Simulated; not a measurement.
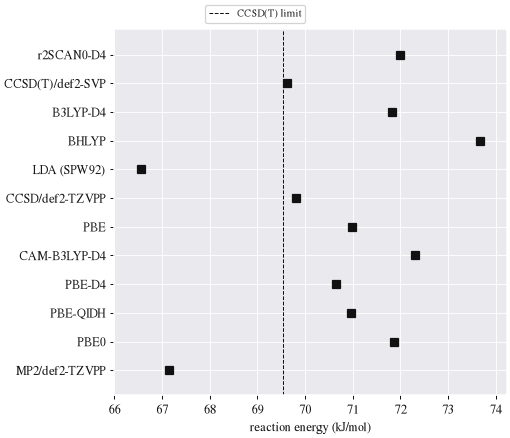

Electronic reaction energy of LiF ([Li][F]) + H₂O (O) → LiHO ([Li][OH]) + HF (F) (SMILES in brackets) at several levels (functionals in def2-TZVPP unless a basis is named), isolated molecules at PBE0-D4 triple-zeta geometries, minima by their frequencies, no zero-point or thermal terms. The line is frozen-core CCSD(T) at the basis limit (MP2 extrapolated from triple and quadruple zeta, plus CCSD(T) less MP2 in a smaller set). PBE-QIDH holds a correlation term that converges slowly with the basis, so part of the distance to the limit is basis error. No dispersion term is added to BHLYP, PBE, PBE-QIDH and PBE0. The distance of CCSD(T)/def2-SVP, CCSD/def2-TZVPP and MP2/def2-TZVPP to the limit includes basis error.

Which level comes closest to the line (CCSD(T) limit), and which misses most?

Answer. Closest CCSD(T)/def2-SVP (69.6 kJ/mol), against 69.5 kJ/mol; farthest BHLYP (73.7 kJ/mol).

What do zero-point energy and temperature add?

Answer. Zero-point change −2.5 kJ/mol; at 298.15 K and 1 bar the CCSD(T) limit plus thermal terms gives an enthalpy of reaction of 67.5 and a free energy of 69.4 kJ/mol (harmonic PBE0-D4 modes, ideal gas).

Known limits of this run: outer-core shells are correlated without core-valence functions, which makes the correlated values less sure.
